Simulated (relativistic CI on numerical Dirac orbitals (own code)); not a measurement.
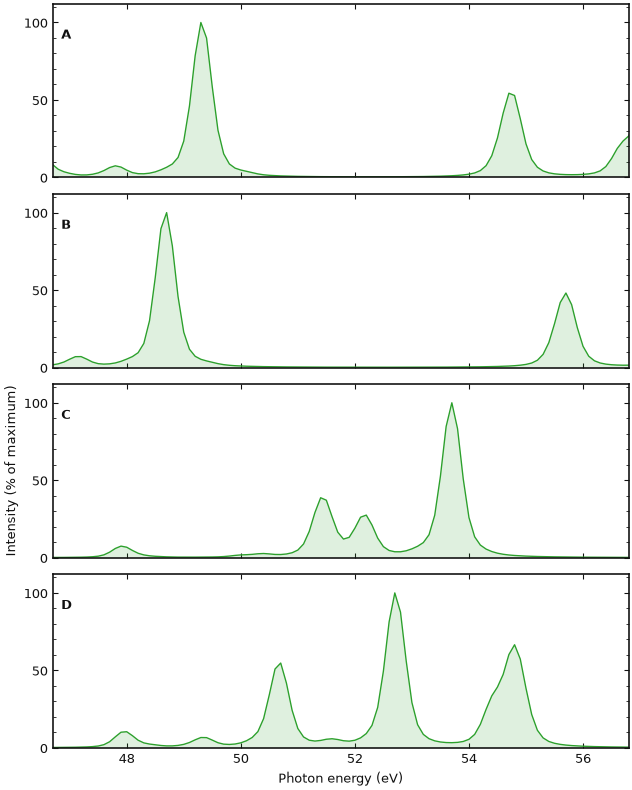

N₆,₇ X-ray absorption of Re⁷⁺ (rhenium, Z = 75), [Xe] 4f¹⁴, in 4 environments. Multiplet model: relativistic Dirac–Coulomb–Breit theory, one configuration a step, Slater integrals scaled by 0.7, 10 K, Voigt broadening (Lorentzian 0.18 eV, Gaussian 0.3 eV full widths), computed with a radial Dirac CI code.

(1) a field of Td symmetry with 10Dq = −21,850 cm⁻¹
(2) a field of D3d symmetry with 10Dq = 59,800, Dσ = −780, Dτ = 330 cm⁻¹
(3) a field of Oh symmetry with 10Dq = 74,600 cm⁻¹
(4) a field of Oh symmetry with 10Dq = 29,200 cm⁻¹

**Match the spectra to the environments.**

A is (2), maxima at 46.5 eV (15), 47.8 eV (7), 49.3 eV (100), 54.7 eV (54) and 57.1 eV (62); B is (3), maxima at 45.8 eV (15), 47.2 eV (7), 48.7 eV (100), 55.7 eV (48) and 58.1 eV (59); C is (1), maxima at 47.9 eV (7), 51.4 eV (39), 52.2 eV (27) and 53.7 eV (100); D is (4), maxima at 48.0 eV (10), 50.7 eV (55), 52.7 eV (100) and 54.8 eV (67) (heights in % of each maximum). The ground-state spin is S = 0.00 in all.

Limits of the model: free-ion energies, so absolute edge positions are off by a few eV from solids.
